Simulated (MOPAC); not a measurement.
# PM6-D3H4 run of GaF (SMILES [F][Ga])

Aim: the adiabatic ionisation energy of GaF at PM6-D3H4, from 2 runs. 

The results are computed with MOPAC 23.2.5.

**1. The system as given**

GaF: 2 atoms, total charge 0, spin state singlet. SMILES: `[F][Ga]`. All atoms were displaced at random from a relaxed shape. The run starts from this shape.

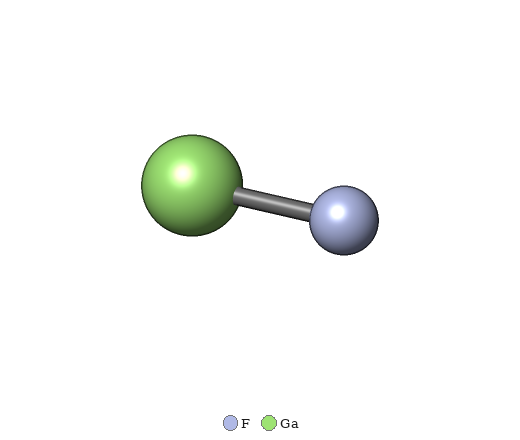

Viewed from a chosen angle; fluorine light blue, gallium green.

**2. A geometry optimisation at PM6-D3H4**

Contents of run.mop:

```
GRADIENTS GNORM=0.01 CYCLES=300 DISP BONDS PM6-D3H4 THREADS=1 AUX(PRECISION=6)


F     -0.000540 1     0.014004 1     0.003457 1
Ga     0.006323 1    -0.015016 1     1.789157 1
```

Run with:

```sh
$ mopac run.mop
```

run.out:

```text
MOPAC v23.2.5
PM6-D3H4 CALCULATION RESULTS

 *  PM6-D3H4   - CORRECT DISPERSION AND HYDROGEN BOND TERMS USING THE D3H4 METHOD
 *  THREADS=1  - MULTI-THREADING NOT USED
 *  CYCLES=    - DO A MAXIMUM OF 300 STEPS
 *  GNORM      - EXIT WHEN GRADIENT NORM DROPS BELOW 0.010
 *  AUX        - OUTPUT AUXILIARY INFORMATION
 *  GRADIENTS  - ALL GRADIENTS TO BE PRINTED
 *  DISP       - PRINT DISPERSION AND HYDROGEN BOND ENERGIES
 *  BONDS      - FINAL BOND-ORDER MATRIX TO BE PRINTED
GRADIENTS GNORM=0.01 CYCLES=300 DISP BONDS PM6-D3H4 THREADS=1 AUX(PRECISION=6)

   ATOM   CHEMICAL          X               Y               Z
  NUMBER   SYMBOL      (ANGSTROMS)     (ANGSTROMS)     (ANGSTROMS)

     1       F         -0.00054000  *   0.01400400  *   0.00345700  *
     2      Ga          0.00632300  *  -0.01501600  *   1.78915700  *

          CARTESIAN COORDINATES

    NO.       ATOM           X           Y           Z

     1         F         -0.0005      0.0140      0.0035
     2        Ga          0.0063     -0.0150      1.7892

           Empirical Formula: F Ga  =     2 atoms

      MOLECULAR POINT GROUP   :   C*v

      RHF CALCULATION, NO. OF DOUBLY OCCUPIED LEVELS = 5

          Geometry optimization using EF

          DIAGONAL MATRIX USED AS START HESSIAN

 CYCLE:     1 TIME:   0.008 TIME LEFT:  2.00D  GRAD.:    12.213 HEAT: -59.35312
 CYCLE:     2 TIME:   0.000 TIME LEFT:  2.00D  GRAD.:     6.362 HEAT: -59.40015
 CYCLE:     3 TIME:   0.000 TIME LEFT:  2.00D  GRAD.:     0.197 HEAT: -59.41603
 CYCLE:     4 TIME:   0.000 TIME LEFT:  2.00D  GRAD.:     0.018 HEAT: -59.41605
 CYCLE:     5 TIME:   0.000 TIME LEFT:  2.00D  GRAD.:     0.003 HEAT: -59.41605

     GRADIENT =  0.00258 IS LESS THAN CUTOFF =  0.01000

 -------------------------------------------------------------------------------
 GRADIENTS GNORM=0.01 CYCLES=300 DISP BONDS PM6-D3H4 THREADS=1 AUX(PRECISION=6)

     GEOMETRY OPTIMISED USING EIGENVECTOR FOLLOWING (EF).
     SCF FIELD WAS ACHIEVED

                              PM6-D3H4 CALCULATION

          FINAL HEAT OF FORMATION =        -59.41605 KCAL/MOL =    -248.59675 KJ/MOL

          TOTAL ENERGY            =     -12258.43114 KCAL/MOL = ELECTRONIC ENERGY + CORE-CORE REPULSION
          ENERGY OF ATOMS         =      12199.01510 KCAL/MOL
                              SUM =        -59.41605 KCAL/MOL
          DISPERSION ENERGY       =         -0.00000 KCAL/MOL
                              SUM =        -59.41605 KCAL/MOL = FINAL HEAT OF FORMATION

          TOTAL ENERGY            =       -531.57589 EV
          ELECTRONIC ENERGY       =       -673.37104 EV
          CORE-CORE REPULSION     =        141.79516 EV
          COSMO AREA              =         71.66 SQUARE ANGSTROMS
          COSMO VOLUME            =         54.61 CUBIC ANGSTROMS

          GRADIENT NORM           =          0.00258          =       0.00182 PER ATOM
          IONIZATION POTENTIAL    =         11.224552 EV
          HOMO LUMO ENERGIES (EV) =        -11.225 -0.074
          NO. OF FILLED LEVELS    =          5
          MOLECULAR WEIGHT        =         88.7334         POINT GROUP:  C*v

          MOLECULAR DIMENSIONS (Angstroms)

            Atom       Atom       Distance
           Ga     2    F     1     1.77151
           Ga     2    F     1     0.00000
            F     1   Ga     2     0.00000

          SCF CALCULATIONS        =          8

          WALL-CLOCK TIME         =      0.016 SECONDS
          COMPUTATION TIME        =      0.018 SECONDS

       FINAL  POINT  AND  DERIVATIVES

   PARAMETER     ATOM    TYPE            VALUE        GRADIENT
      1          1  F    CARTESIAN X    -0.000526      0.000134  KCAL/ANGSTROM
      2          1  F    CARTESIAN Y     0.013921     -0.000566  KCAL/ANGSTROM
      3          1  F    CARTESIAN Z     0.010676      0.001726  KCAL/ANGSTROM
      4          2 Ga    CARTESIAN X     0.006309     -0.000134  KCAL/ANGSTROM
      5          2 Ga    CARTESIAN Y    -0.014933      0.000566  KCAL/ANGSTROM
      6          2 Ga    CARTESIAN Z     1.781938     -0.001726  KCAL/ANGSTROM

   ATOM   CHEMICAL          X               Y               Z
  NUMBER   SYMBOL      (ANGSTROMS)     (ANGSTROMS)     (ANGSTROMS)

     1       F         -0.00052635  *   0.01392111  *   0.01067601  *
     2      Ga          0.00630935  *  -0.01493311  *   1.78193799  *

                             CARTESIAN COORDINATES

   1    F       -0.000526351     0.013921113     0.010676012
   2   Ga        0.006309351    -0.014933113     1.781937988

           Empirical Formula: F Ga  =     2 atoms

      MOLECULAR POINT GROUP   :   C*v

                  EIGENVALUES
 -37.83545 -16.16095 -14.12824 -14.12824 -11.22455  -0.07443  -0.07443   1.89926

              NET ATOMIC CHARGES AND DIPOLE CONTRIBUTIONS

  ATOM NO.   TYPE          CHARGE      No. of ELECS.   s-Pop       p-Pop
    1          F          -0.515587        7.5156     1.96254     5.55305
    2         Ga           0.515587        2.4844     1.93877     0.54564
 DIPOLE           X         Y         Z       TOTAL
 POINT-CHG.     0.017    -0.071     4.386     4.387
 HYBRID        -0.007     0.028    -1.689     1.689
 SUM            0.010    -0.044     2.698     2.698

          ATOMIC ORBITAL ELECTRON POPULATIONS

     Atom    s        px        py        pz
    1  F   1.96254   1.94013   1.94007   1.67285
    2 Ga   1.93877   0.05987   0.05996   0.42581

          BONDING CONTRIBUTION OF EACH M.O.

  0.1745  0.5638  0.2323  0.2323  0.4545 -0.2323 -0.2323 -1.1928

            (VALENCIES)   BOND ORDERS

     1  F     (0.829)     2 Ga 0.829

     2 Ga     (0.829)     1  F 0.829

 *                    *
 * JOB ENDED NORMALLY *
 *                    *

 TOTAL JOB TIME:             0.02 SECONDS

 == MOPAC DONE ==
```

Run time: 0.04 s. Hardware: 1 thread of Arm Neoverse N1, shared host.

Steps, from the record of the run:

```
step  energy from the first frame kept (eV)  largest force (eV/Å)
   0                                 0.0000                0.3745
   1                                -0.0020                0.1951
   2                                -0.0027                0.0060
   3                                -0.0027                0.0006
   4                                -0.0027                0.0001
```

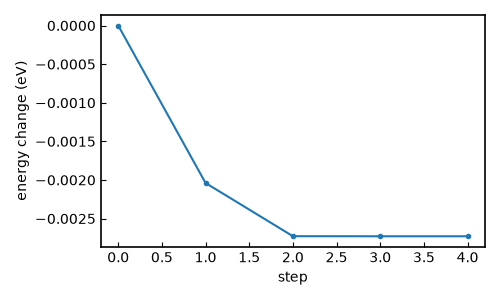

Energy along the run.

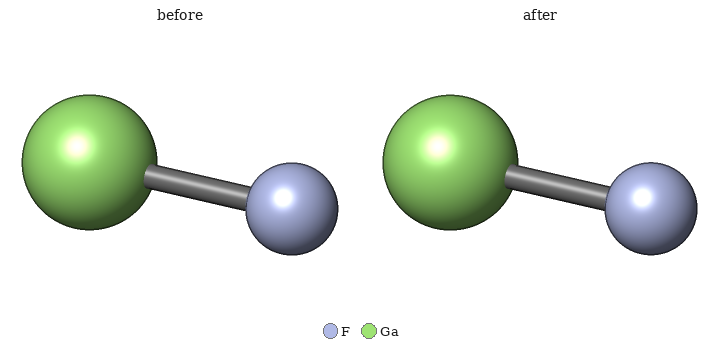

Before and after, at one scale.

After the run. Bond lengths: F1–Ga2 1.772 Å.

**3. The doublet cation: a structure relaxation at PM6-D3H4**

Contents of calc.mop:

```
PM6-D3H4 UHF DISP DOUBLET GNORM=0.05 CHARGE=1 CYCLES=300 AUX(PRECISION=9) THREADS=1
optimise of FGa

F -0.000526 1 0.013921 1 0.010676 1
Ga 0.006309 1 -0.014933 1 1.781938 1
```

Run with:

```sh
$ mopac calc.mop
```

calc.out:

```text
MOPAC v23.2.5
PM6-D3H4 CALCULATION RESULTS

 *  PM6-D3H4   - CORRECT DISPERSION AND HYDROGEN BOND TERMS USING THE D3H4 METHOD
 *  DOUBLET    - SPIN STATE DEFINED AS A DOUBLET
 *  UHF        - UNRESTRICTED HARTREE-FOCK CALCULATION
 *
 *
 *
 *                 CHARGE ON SYSTEM = +1
 *
 *
 *
 *  THREADS=1  - MULTI-THREADING NOT USED
 *  CYCLES=    - DO A MAXIMUM OF 300 STEPS
 *  GNORM      - EXIT WHEN GRADIENT NORM DROPS BELOW 0.050
 *  AUX        - OUTPUT AUXILIARY INFORMATION
 *  DISP       - PRINT DISPERSION AND HYDROGEN BOND ENERGIES
PM6-D3H4 UHF DISP DOUBLET GNORM=0.05 CHARGE=1 CYCLES=300 AUX(PRECISION=9) THREADS=1
 optimise of FGa

   ATOM   CHEMICAL          X               Y               Z
  NUMBER   SYMBOL      (ANGSTROMS)     (ANGSTROMS)     (ANGSTROMS)

     1       F         -0.00052600  *   0.01392100  *   0.01067600  *
     2      Ga          0.00630900  *  -0.01493300  *   1.78193800  *

          CARTESIAN COORDINATES

    NO.       ATOM           X           Y           Z

     1         F         -0.0005      0.0139      0.0107
     2        Ga          0.0063     -0.0149      1.7819

           Empirical Formula: F Ga  =     2 atoms

      MOLECULAR POINT GROUP   :   C*v

 DOUBLET STATE CALCULATION

          UHF CALCULATION, NO. OF ALPHA ELECTRONS =    5
                           NO. OF BETA  ELECTRONS =    4

          Geometry optimization using EF

          DIAGONAL MATRIX USED AS START HESSIAN

 CYCLE:     1 TIME:   0.008 TIME LEFT:  2.00D  GRAD.:    34.994 HEAT:  195.6307
 CYCLE:     2 TIME:   0.000 TIME LEFT:  2.00D  GRAD.:    13.832 HEAT:  195.1052
 CYCLE:     3 TIME:   0.000 TIME LEFT:  2.00D  GRAD.:     1.675 HEAT:  195.0320
 CYCLE:     4 TIME:   0.008 TIME LEFT:  2.00D  GRAD.:     0.151 HEAT:  195.0308
 CYCLE:     5 TIME:   0.000 TIME LEFT:  2.00D  GRAD.:     0.018 HEAT:  195.0307

     GRADIENT =  0.01809 IS LESS THAN CUTOFF =  0.05000

 -------------------------------------------------------------------------------
 PM6-D3H4 UHF DISP DOUBLET GNORM=0.05 CHARGE=1 CYCLES=300 AUX(PRECISION=9) THREADS=1
 optimise of FGa

     GEOMETRY OPTIMISED USING EIGENVECTOR FOLLOWING (EF).
     SCF FIELD WAS ACHIEVED

                              PM6-D3H4 CALCULATION

          FINAL HEAT OF FORMATION =        195.03075 KCAL/MOL =     816.00864 KJ/MOL

          TOTAL ENERGY            =     -12003.98435 KCAL/MOL = ELECTRONIC ENERGY + CORE-CORE REPULSION
          ENERGY OF ATOMS         =      12199.01510 KCAL/MOL
                              SUM =        195.03075 KCAL/MOL
          DISPERSION ENERGY       =         -0.00000 KCAL/MOL
                              SUM =        195.03075 KCAL/MOL = FINAL HEAT OF FORMATION

          TOTAL ENERGY            =       -520.54203 EV
          ELECTRONIC ENERGY       =       -665.28659 EV
          CORE-CORE REPULSION     =        144.74456 EV
          COSMO AREA              =         71.23 SQUARE ANGSTROMS
          COSMO VOLUME            =         54.14 CUBIC ANGSTROMS

          GRADIENT NORM           =          0.01809          =       0.01279 PER ATOM
          IONIZATION POTENTIAL    =         18.558414 EV
          ALPHA SOMO LUMO (EV)    =        -18.558 -7.124
          BETA  SOMO LUMO (EV)    =        -22.603-10.851
          NO. OF ALPHA ELECTRONS  =          5
          NO. OF BETA  ELECTRONS  =          4
          MOLECULAR WEIGHT        =         88.7334         POINT GROUP:  C*v

          MOLECULAR DIMENSIONS (Angstroms)

            Atom       Atom       Distance
           Ga     2    F     1     1.72510
           Ga     2    F     1     0.00000
            F     1   Ga     2     0.00000

          SCF CALCULATIONS        =          8

          WALL-CLOCK TIME         =      0.023 SECONDS
          COMPUTATION TIME        =      0.019 SECONDS

   ATOM   CHEMICAL          X               Y               Z
  NUMBER   SYMBOL      (ANGSTROMS)     (ANGSTROMS)     (ANGSTROMS)

     1       F         -0.00048403  *   0.01366441  *   0.03388049  *
     2      Ga          0.00626703  *  -0.01467641  *   1.75873351  *

                             CARTESIAN COORDINATES

   1    F       -0.000484033     0.013664408     0.033880488
   2   Ga        0.006267033    -0.014676408     1.758733512

           Empirical Formula: F Ga  =     2 atoms

      MOLECULAR POINT GROUP   :   C*v

          ALPHA EIGENVALUES
 -48.66293 -23.99833 -22.34864 -22.34864 -18.55841  -7.12363  -7.12363  -5.02722

           BETA EIGENVALUES
 -47.76231 -23.03717 -23.03717 -22.60264 -10.85069  -6.59274  -6.59274  -4.36883

              NET ATOMIC CHARGES AND DIPOLE CONTRIBUTIONS

  ATOM NO.   TYPE          CHARGE      No. of ELECS.   s-Pop       p-Pop
    1          F          -0.086712        7.0867     1.96806     5.11865
    2         Ga           1.086712        1.9133     1.48221     0.43108
 DIPOLE           X         Y         Z       TOTAL
 POINT-CHG.     0.010    -0.041     2.492     2.493
 HYBRID         0.001    -0.004     0.236     0.236
 SUM            0.011    -0.045     2.728     2.729

          ATOMIC ORBITAL ELECTRON POPULATIONS

     Atom    s        px        py        pz
    1  F   1.96806   1.95165   1.95146   1.21553
    2 Ga   1.48221   0.04834   0.04841   0.33432

                    (SZ)    =    0.500000
                    (S**2)  =    0.755116

          ATOMIC ORBITAL SPIN POPULATIONS

    Atom   Total    s     px     py     pz
         Atomic
    1  F  0.3654 -0.001 -0.006 -0.006  0.378
    2 Ga  0.6346  0.446  0.006  0.006  0.176

 *                    *
 * JOB ENDED NORMALLY *
 *                    *

 TOTAL JOB TIME:             0.02 SECONDS

 == MOPAC DONE ==
```

It took 0.04 s on 1 thread of Arm Neoverse N1, shared host.

Step by step:

```
step  energy from the first frame kept (eV)  largest force (eV/Å)
   0                                 0.0000                1.0730
   1                                -0.0228                0.4241
   2                                -0.0260                0.0514
   3                                -0.0260                0.0046
   4                                -0.0260                0.0006
```

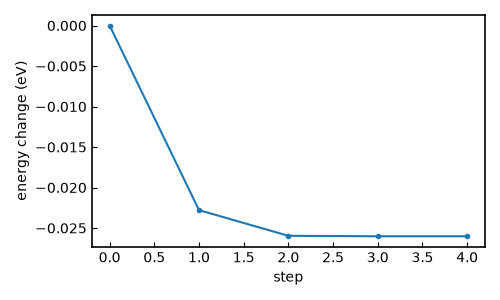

Energy along the run.

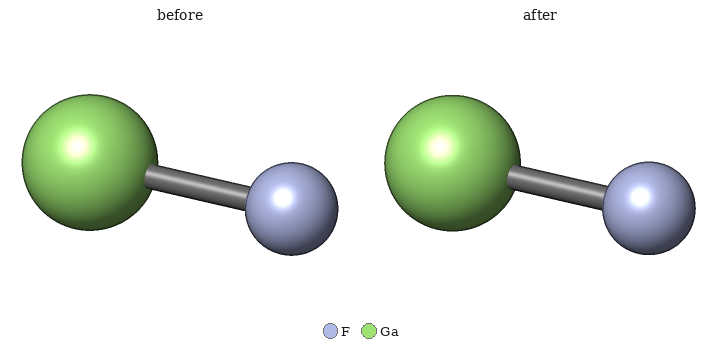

Before and after, at one scale.

After the run. Bond lengths: F1–Ga2 1.725 Å.

**4. Summary of results**

At PM6-D3H4:

| quantity | value |
| --- | --- |
| run 1, PM6-D3H4: total energy at the end | -19.53505 Eh |
| run 1, PM6-D3H4: dipole moment | 2.70 D |
| run 1, PM6-D3H4: HOMO energy | -11.22 eV |
| run 1, PM6-D3H4: LUMO energy | -0.07 eV |
| run 1, PM6-D3H4: HOMO–LUMO gap | 11.15 eV |
| run 1, PM6-D3H4: bond length | 1.772 Å |
| run 1, PM6-D3H4: heat of formation | -59.4 kcal/mol |
| doublet cation: total energy at the end | -19.12957 Eh |
| doublet cation: HOMO energy (over α and β) | -18.56 eV |
| doublet cation: bond length | 1.725 Å |
| doublet cation: heat of formation | 195.0 kcal/mol |
| doublet cation: ⟨S²⟩ | 0.755 |
| adiabatic ionisation energy (to the doublet cation, no zero-point term) | 11.034 eV |

The adiabatic ionisation energy (to the doublet cation, no zero-point term) is 11.03 eV (254 kcal/mol). The optimisation (run 1, PM6-D3H4) took 4 steps and changed the energy by -0.003 eV. The optimisation (doublet cation) took 4 steps and changed the energy by -0.026 eV.
